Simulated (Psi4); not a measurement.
# C4H4 (1-buten-3-yne) at CCSD/cc-pVDZ

Aim: the vertical ionisation energy of C4H4 (1-buten-3-yne) at CCSD/cc-pVDZ, from 2 runs. 

Program for the calculation: Psi4 1.11.

3 further runs of the same task are left out: 3 set aside as unsound or not needed.

### 1 The molecule

C4H4 has 8 atoms, charge 0, and is taken as a singlet. SMILES: `C#CC=C`. The coordinates come from a PBE0-D4/def2-TZVP relaxation.

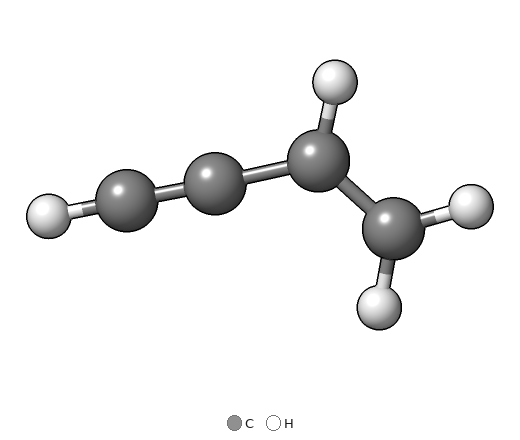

Viewed from a chosen angle; carbon grey, hydrogen white.

### 2 The energy at CCSD/cc-pVDZ

File run.py:

```python
import psi4

psi4.set_memory(1600000000)
psi4.set_num_threads(1)
psi4.core.set_output_file('run.log', False)

molecule = psi4.geometry("""
0 1
C     -2.06246599     2.98614522    -1.69005766
C     -0.65074609     1.57981104    -0.59545270
C      1.05316327    -0.01885947     0.71607392
C      0.84589811    -2.52516543     0.82000886
H     -3.32075903     4.21633803    -2.66334221
H      2.60729293     0.91791557     1.67866261
H      2.21026147    -3.64579192     1.85433155
H     -0.68264467    -3.51037415    -0.12020548
units au
symmetry c1
no_reorient
no_com
""")

psi4.set_options({
    'basis': 'cc-pVDZ',
    'puream': True,
    'e_convergence': 1e-09,
    'd_convergence': 1e-08,
    'scf_type': 'pk',
    'num_frozen_docc': 4,
})

e, wfn = psi4.energy('ccsd', return_wfn=True)
print(f'total energy {e:.8f} hartree = {e * 27.211386:.5f} eV')
```

The run is started by

```sh
$ python run.py
```

run.log:

```text
[...]
  Running in c1 symmetry.
[...]
  Nuclear repulsion =   90.450175838232852
[...]
  Multiplicity = 1
[...]
  Nalpha       = 14
  Nbeta        = 14
[...]
    Number of basis functions: 76
[...]
   @RHF iter   1:  -153.65462459898515   -9.79892e-01   3.98547e-03 ADIIS/DIIS
[...]
   @RHF iter  13:  -153.72119409240412   -2.47269e-12   5.34615e-09 DIIS
[...]
    Orbital Energies [Eh]
    ---------------------
    Doubly Occupied:
       1A    -11.264271     2A    -11.252614     3A    -11.242862
       4A    -11.235936     5A     -1.093140     6A     -1.004799
       7A     -0.841685     8A     -0.719032     9A     -0.671341
      10A     -0.621197    11A     -0.538430    12A     -0.464054
      13A     -0.393604    14A     -0.342365
[...]
  @RHF Final Energy:  -153.72119409240412
   => Energetics <=
    Nuclear Repulsion Energy =             90.4501758382328518
    One-Electron Energy =                -384.9720786014372038
    Two-Electron Energy =                 140.8007086708002475
    Total Energy =                       -153.7211940924041187
[...]
 Multipole Moments:
 ------------------------------------------------------------------------------------
     Multipole            Electronic (a.u.)      Nuclear  (a.u.)        Total (a.u.)
 ------------------------------------------------------------------------------------
 L = 1.  Multiply by 2.5417464519 to convert [e a0] to [Debye]
 Dipole X            :          4.1521461           -4.0707535            0.0813926
 Dipole Y            :        -10.2705205           10.1096757           -0.1608448
 Dipole Z            :          3.8180328           -3.7471190            0.0709138
 Magnitude           :                                                    0.1937126
[...]
      * MP2 total energy                      = -154.234004955627228
[...]
      * CCSD total energy                     = -154.267497255290436
```

Standard output:

```text
total energy -154.26749726 hartree = -4197.83242 eV
```

Run time: 9 s. Hardware: 1 thread of Intel Xeon 6975P-C (Granite Rapids), shared host; peak memory 0.46 GiB.

### 3 The doublet cation

File c4h4.xyz:

```xyz
8
C4H4
C     -1.091410     1.580200    -0.894340
C     -0.344360     0.836000    -0.315100
C      0.557310    -0.009980     0.378930
C      0.447630    -1.336260     0.433930
H     -1.757270     2.231190    -1.409380
H      1.379720     0.485740     0.888310
H      1.169620    -1.929270     0.981270
H     -0.361240    -1.857610    -0.063610
```

File run_ase.py:

```python
import numpy as np
from ase.calculators.psi4 import Psi4
from ase.io import read

mol = read('c4h4.xyz')
calc = Psi4(atoms=mol, method='ccsd', basis='cc-pVDZ', memory='1600MB', num_threads=1, charge=1, multiplicity=2, label='calc', reference='uhf')
calc.psi4.set_options({'puream': True, 'e_convergence': 1e-09, 'd_convergence': 1e-08, 'scf_type': 'pk', 'num_frozen_docc': 4, 'maxiter': 100})
mol.calc = calc

print(f'energy: {mol.get_potential_energy():.6f} eV')
```

The run is started by

```sh
$ python run_ase.py
```

calc.dat:

```text
[...]
  Running in c1 symmetry.
[...]
  Nuclear repulsion =   90.450175795155275
[...]
  Multiplicity = 2
[...]
  Nalpha       = 14
  Nbeta        = 13
[...]
    Number of basis functions: 76
[...]
   @UHF iter   1:  -153.36934448369186   -6.94611e-01   2.87188e-03 ADIIS/DIIS
[...]
   @UHF iter  23:  -153.42194846085968   -2.18847e-12   7.13524e-09 DIIS
[...]
   @S^2 Observed:                8.901149535E-01
[...]
    Orbital Energies [Eh]
    ---------------------
    Alpha Occupied:
       1A    -11.534245     2A    -11.529364     3A    -11.527621
       4A    -11.514959     5A     -1.369475     6A     -1.303459
       7A     -1.100134     8A     -0.973611     9A     -0.928702
      10A     -0.879558    11A     -0.782337    12A     -0.740784
      13A     -0.666225    14A     -0.647876
    Alpha Virtual:
      15A     -0.146972    16A     -0.043534    17A      0.026695
      18A      0.033210    19A      0.038408    20A      0.044826
      21A      0.080319    22A      0.208260    23A      0.233140
      24A      0.292154    25A      0.335427    26A      0.399222
[...]
  @UHF Final Energy:  -153.42194846085968
   => Energetics <=
    Nuclear Repulsion Energy =             90.4501757951552747
    One-Electron Energy =                -377.6424279219817208
    Two-Electron Energy =                 133.7703036659667930
    Total Energy =                       -153.4219484608596815
  UHF NO Occupations:
  HONO-2 :   12  A 1.9903717
  HONO-1 :   13  A 1.9406772
[...]
 Multipole Moments:
 ------------------------------------------------------------------------------------
     Multipole            Electronic (a.u.)      Nuclear  (a.u.)        Total (a.u.)
 ------------------------------------------------------------------------------------
 L = 1.  Multiply by 2.5417464519 to convert [e a0] to [Debye]
 Dipole X            :         -0.7801172            0.7451945           -0.0349227
 Dipole Y            :          1.6182441           -1.8506709           -0.2324268
 Dipole Z            :         -0.6869596            0.6859619           -0.0009978
 Magnitude           :                                                    0.2350379
[...]
      * MP2 total energy                      = -153.876891701085952
[...]
      * CCSD total energy                     = -153.922914443516760
```

On the terminal:

```text
energy: -4188.455843 eV
```

Wall time 23 s (1 thread of Intel Xeon 6975P-C (Granite Rapids), shared host); peak memory 0.49 GiB.

### 4 Summary of results

At CCSD/cc-pVDZ, 4 core orbitals frozen:

| quantity | value |
| --- | --- |
| singlet C4H4: total energy | -154.26750 Eh |
| singlet C4H4: HOMO energy (Hartree–Fock orbitals) | -9.32 eV |
| singlet C4H4: LUMO energy (Hartree–Fock orbitals) | 3.16 eV |
| singlet C4H4: HOMO–LUMO gap (Hartree–Fock orbitals) | 12.48 eV |
| singlet C4H4: correlation energy (4 core orbitals frozen) | -546.3 mEh |
| singlet C4H4: T1 diagnostic | 0.012 |
| doublet cation: total energy | -153.92291 Eh |
| doublet cation: HOMO energy (Hartree–Fock orbitals) (highest over α and β) | -17.63 eV |
| doublet cation: LUMO energy (Hartree–Fock orbitals) (lowest over α and β) | -7.08 eV |
| doublet cation: correlation energy (4 core orbitals frozen) | -501.0 mEh |
| doublet cation: ⟨S²⟩ of the reference determinant | 0.890 |
| doublet cation: T1 diagnostic | 0.037 |
| vertical ionisation energy (to the doublet cation) | 9.377 eV |

Removing an electron at fixed nuclei costs 9.38 eV (905 kJ/mol). ⟨S²⟩ (doublet cation) is 0.89 where a pure doublet has 0.75: the reference is spin-contaminated.
